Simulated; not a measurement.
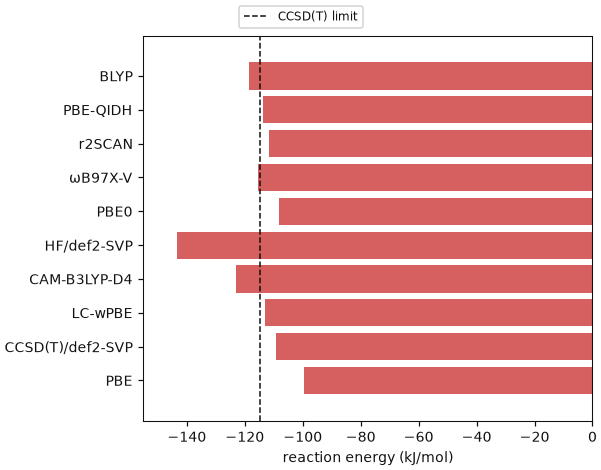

Electronic reaction energy of C₂H₈BFSi (BC(F)C[SiH3]) + CH₅AlO ([CH3][AlH][OH]) → CH₇AlOSi ([CH3][AlH][O][SiH3]) + C₂H₆BF (BC(C)F) (SMILES in brackets) at several levels (functionals in def2-TZVPP unless a basis is named), isolated molecules at PBE0-D4 triple-zeta geometries, minima by their frequencies, no zero-point or thermal terms. The line is frozen-core CCSD(T) at the basis limit (MP2 extrapolated from triple and quadruple zeta, plus CCSD(T) less MP2 in a smaller set). PBE-QIDH holds a correlation term that converges slowly with the basis, so part of the distance to the limit is basis error. No dispersion term is added to BLYP, PBE-QIDH, r2SCAN, PBE0, LC-wPBE and PBE. The distance of HF/def2-SVP and CCSD(T)/def2-SVP to the limit includes basis error.

Q: Which level comes closest to the line (CCSD(T) limit), and which misses most?

A: Closest PBE-QIDH (−113.7 kJ/mol), against −114.6 kJ/mol; farthest HF/def2-SVP (−143.5 kJ/mol).

Q: Give the values.

A:
```
           level  kJ/mol  less CCSD(T) limit
            BLYP  −118.5                −3.9
        PBE-QIDH  −113.7                 0.9
          r2SCAN  −111.5                 3.0
         ωB97X-V  −115.6                −1.0
            PBE0  −108.3                 6.3
     HF/def2-SVP  −143.5               −29.0
    CAM-B3LYP-D4  −123.2                −8.6
         LC-wPBE  −112.9                 1.7
CCSD(T)/def2-SVP  −109.1                 5.5
             PBE   −99.6                15.0
   CCSD(T) limit  −114.6                 0.0
```

Known limits of this run: one conformer of each flexible molecule.
